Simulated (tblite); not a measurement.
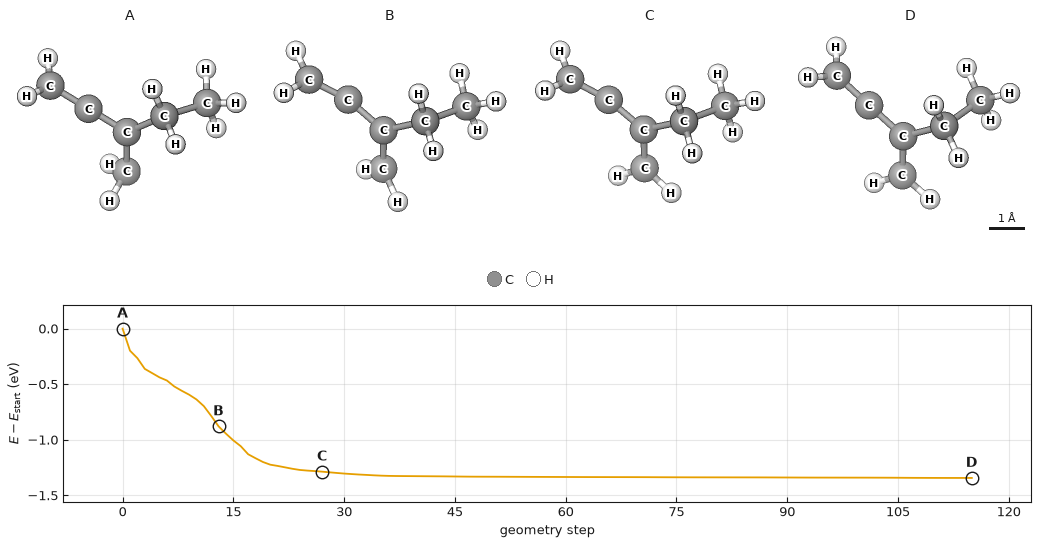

Frames of a relaxation of C$_{6}$H$_{9}$ (multiplicity 2), marked on the history of the run. The picture is a ball-and-stick view, seen at a tilt.

Computed with tblite, GFN2-xTB geometry optimisation, gas phase. 

**Describe the path.**

Over 115 geometry steps the energy falls by 1.343 eV. The largest move after the best rigid fit is that of an H atom, 1.23 Å. By element the largest moves are H 1.23 Å, C 0.36 Å. Among the contacts that change: C–C 1.465 → 1.377 Å, C–C 1.463 → 1.515 Å, C–H 1.117 → 1.074 Å, C–H 1.127 → 1.091 Å. Among the angles between lasting bonds that change: H–C–H 129.2° → 114.8°, C–C–H 109.1° → 120.8°, C–C–H 112.6° → 121.3°. Among other motions, groups turn about C–C by about 25°. From step 0 to 13: an H atom moves most (0.84 Å), energy −0.879 eV. From step 13 to 27: an H atom moves most (0.50 Å), energy −0.407 eV. From step 27 to 115: an H atom moves most (0.48 Å), energy −0.057 eV.

| step | E − E(0), eV |
| --- | --- |
| 0 | 0.0000 |
| 1 | -0.1982 |
| 2 | -0.2655 |
| 3 | -0.3617 |
| 4 | -0.3999 |
| 5 | -0.4383 |
| 6 | -0.4666 |
| 7 | -0.5202 |
| 8 | -0.5585 |
| 9 | -0.5937 |
| 10 | -0.6366 |
| 16 | -1.0572 |
| 21 | -1.2346 |
| 27 | -1.2860 |
| 32 | -1.3119 |
| 38 | -1.3258 |
| 43 | -1.3282 |
| 49 | -1.3315 |
| 54 | -1.3327 |
| 60 | -1.3341 |
| 65 | -1.3350 |
| 71 | -1.3357 |
| 76 | -1.3369 |
| 82 | -1.3375 |
| 87 | -1.3379 |
| 93 | -1.3393 |
| 98 | -1.3398 |
| 104 | -1.3406 |
| 109 | -1.3422 |
| 115 | -1.3426 |

The GFN2-xTB geometry optimisation behind this (15 atoms in its input) took 0.55 s (wall time) on one thread of Arm Neoverse V1, with a peak memory of 0.18 GiB. The host was shared with other jobs, which can slow a run.
